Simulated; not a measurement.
# Which axis? Three views of TiC

TiC (space group P4/nmm, No. 129), a = 3.976 Å and c = 2.591 Å. This is the relaxed structure, by PBEsol.

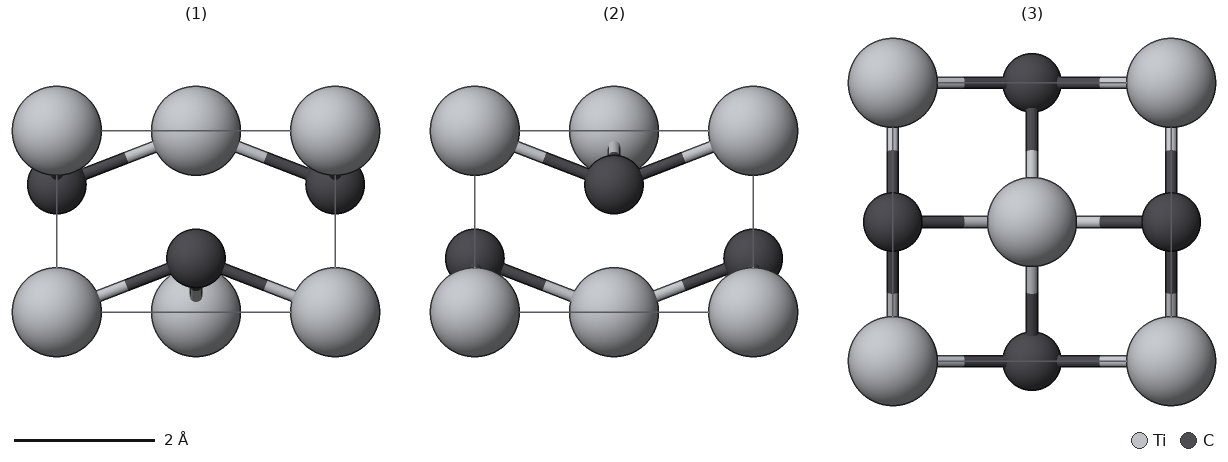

**Which panel looks down c?** Panel (3). Down c the outline of a tetragonal cell is a square, 3.98 Å on a side. The other two show rectangles of 3.98 by 2.59 Å.

Atoms that lie behind one another merge in such a view: the 14 balls drawn show at 9 places down a, 9 places down b and 9 places down c.

The structure was constructed for the calculation and doesn't come from an experiment.

The run (cell relaxation, PBEsol, TiC, 4 atoms, k-mesh 10×10×14, cutoff 420 eV) took 11 s on 4 threads of Arm Neoverse V1, shared host.
